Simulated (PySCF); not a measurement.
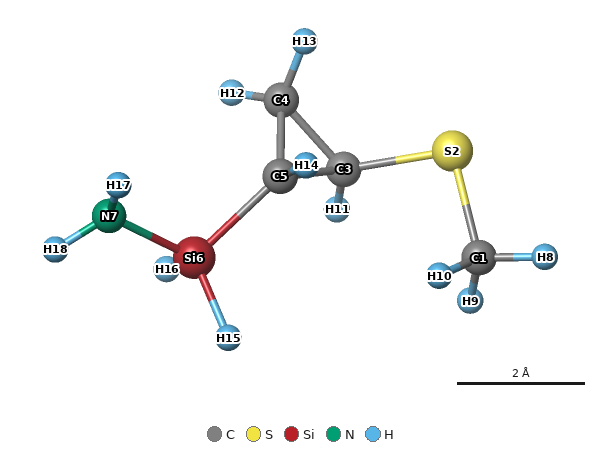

Fig. 1: The structure as given in the input (ball-and-stick view, seen at a tilt; atoms are numbered from 1 in the order of the input). Bond lengths as drawn: C–C 1.49 to 1.50 Å, C–H 1.08 to 1.09 Å, C–S 1.80 to 1.82 Å, C–Si 1.88 Å, H–N 1.01 Å, H–Si 1.46 to 1.48 Å and N–Si 1.72 Å.

# NMR shielding calculation, with input and output: C₄H₁₁NSSi

- system: C₄H₁₁NSSi, SMILES CS[C@@H]1C[C@H]1[SiH2]N
- method: GIAO BP86/pcSseg-1 NMR shielding, non-relativistic, gas phase (PySCF 2.14.0)

The geometry comes from this level: GFN2-xTB. Figures and captions count atoms from 1; the log counts them from 0 in places.

Input:
```
{"job": {"kind": "nmr", "xc": "BP86", "basis": "pcSseg-1", "pop": false}, "charge": 0, "multiplicity": 1}
C      2.582637    -0.491717     1.496506
S      2.637382     0.038200    -0.241203
C      0.956479    -0.407237    -0.688036
C      0.236113     0.416129    -1.700739
C     -0.173698     0.478645    -0.257647
Si    -1.774697    -0.311942     0.331727
N     -3.023526     0.794207    -0.087227
H      3.551907    -0.267490     1.928586
H      2.390120    -1.560237     1.541002
H      1.801539     0.056872     2.015410
H      0.811597    -1.480088    -0.692007
H     -0.404248    -0.095565    -2.403677
H      0.758744     1.262969    -2.120823
H      0.138082     1.381875     0.256091
H     -1.618190    -0.613152     1.767351
H     -2.070093    -1.544111    -0.399431
H     -2.876167     1.782224     0.041463
H     -3.976667     0.557544     0.132830
```

The first line tells a small driver script what to run in PySCF; the rest is the geometry in Å.

Run on 1 CPU thread, shared host.

Run as:
```bash
OMP_NUM_THREADS=1 python <driver script> task.json out
```

The program's output:
```
coarse grid: 15480 points
cycle   1  E = -901.3184026296  dE =  6.019e-01  |g| = 6.931e-01  |ddm| = 3.888e+00
cycle   2  E = -901.0847706848  dE =  2.336e-01  |g| = 1.201e+00  |ddm| = 1.965e+00
cycle   3  E = -901.4312526689  dE = -3.465e-01  |g| = 1.252e-01  |ddm| = 1.513e+00
cycle   4  E = -901.4352155103  dE = -3.963e-03  |g| = 4.406e-02  |ddm| = 2.144e-01
cycle   5  E = -901.4356316926  dE = -4.162e-04  |g| = 1.328e-02  |ddm| = 4.830e-02
cycle   6  E = -901.4356708015  dE = -3.911e-05  |g| = 5.267e-03  |ddm| = 1.982e-02
cycle   7  E = -901.4356775296  dE = -6.728e-06  |g| = 1.069e-03  |ddm| = 7.591e-03
final grid: 138592 points
cycle   8  E = -901.4910077351  dE = -5.266e-05  |g| = 7.060e-03  |ddm| = 3.554e-02
cycle   9  E = -901.4909847225  dE =  2.301e-05  |g| = 1.202e-02  |ddm| = 1.595e-02
cycle  10  E = -901.4910187599  dE = -3.404e-05  |g| = 1.015e-03  |ddm| = 1.128e-02
cycle  11  E = -901.4910189615  dE = -2.016e-07  |g| = 3.845e-04  |ddm| = 1.577e-03
cycle  12  E = -901.4910189683  dE = -6.801e-09  |g| = 8.289e-05  |ddm| = 4.002e-04
cycle  13  E = -901.4910189700  dE = -1.719e-09  |g| = 2.492e-05  |ddm| = 1.383e-04
cycle  14  E = -901.4910189701  dE = -1.407e-10  |g| = 5.764e-06  |ddm| = 3.415e-05
```

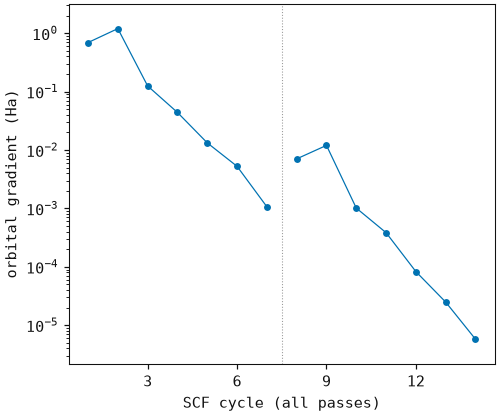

Fig. 2: Convergence of the self-consistent field: orbital gradient against the SCF cycle. The dotted line marks the change from a coarse to the final integration grid. The first 7 cycles use a coarse grid, the final grid takes over at cycle 8, and the field converges after 14 cycles in all.

```
converged SCF energy = -901.4910189701

GIAO shielding tensors (ppm)
atom      isotropic    diamagn.    paramagn.     s11        s22        s33       span
  0 C      158.922     251.117     -92.195    140.410    155.133    181.224     40.815
  1 S      453.129    1056.739    -603.610    302.940    372.961    683.487    380.547
  2 C      154.028     252.963     -98.935    117.051    140.958    204.075     87.024
  3 C      167.728     254.106     -86.377    141.260    162.582    199.344     58.084
  4 C      169.223     255.048     -85.825    121.156    177.481    209.031     87.875
  5 Si     359.682     881.276    -521.593    325.970    335.454    417.623     91.653
  6 N      255.944     313.980     -58.036    217.106    254.817    295.909     78.804
  7 H       29.819      28.504       1.315     24.933     26.472     38.051     13.118
  8 H       29.484      30.647      -1.163     25.144     26.990     36.318     11.175
  9 H       29.414      32.400      -2.987     24.337     28.940     34.963     10.626
 10 H       29.764      33.294      -3.530     21.936     29.433     37.923     15.987
 11 H       30.702      31.898      -1.196     25.139     27.045     39.922     14.783
 12 H       30.687      31.901      -1.213     24.892     28.284     38.886     13.994
 13 H       31.720      33.785      -2.065     25.918     30.206     39.036     13.118
 14 H       26.091      30.522      -4.431     21.728     25.730     30.815      9.088
 15 H       27.417      30.653      -3.236     23.895     26.571     31.784      7.890
 16 H       31.637      31.059       0.578     24.055     29.819     41.036     16.981
 17 H       31.840      28.035       3.805     23.998     27.144     44.379     20.382
```

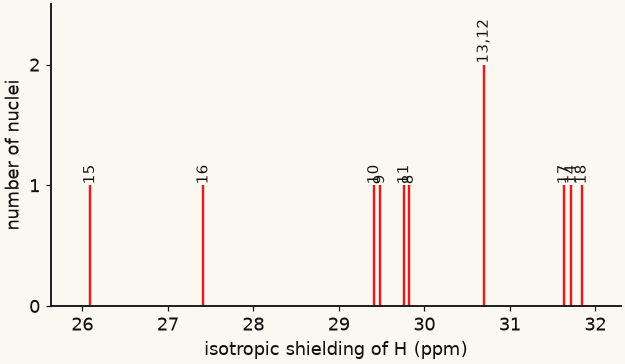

Fig. 3: Isotropic shieldings of the hydrogen nuclei in this fixed geometry, labelled by atom number; shielding grows to the right, so chemical shift grows to the left. The least shielded is H15 (26.1 ppm), the most shielded H18 (31.8 ppm).

Results in brief:

- outcome: converged
- total energy: −901.491019 hartree
- HOMO: −5.15 eV
- LUMO: −0.23 eV
- dipole moment: 2.19 D
- isotropic shielding, C: 154.0 to 169.2 ppm
- isotropic shielding, S: 453.1 ppm
- isotropic shielding, Si: 359.7 ppm
- isotropic shielding, N: 255.9 ppm
- isotropic shielding, H: 26.1 to 31.8 ppm
- wall time: 36 s
- peak memory: 0.7 GiB

Hardware used: one thread of Arm Neoverse V1. The machine was shared with other jobs.
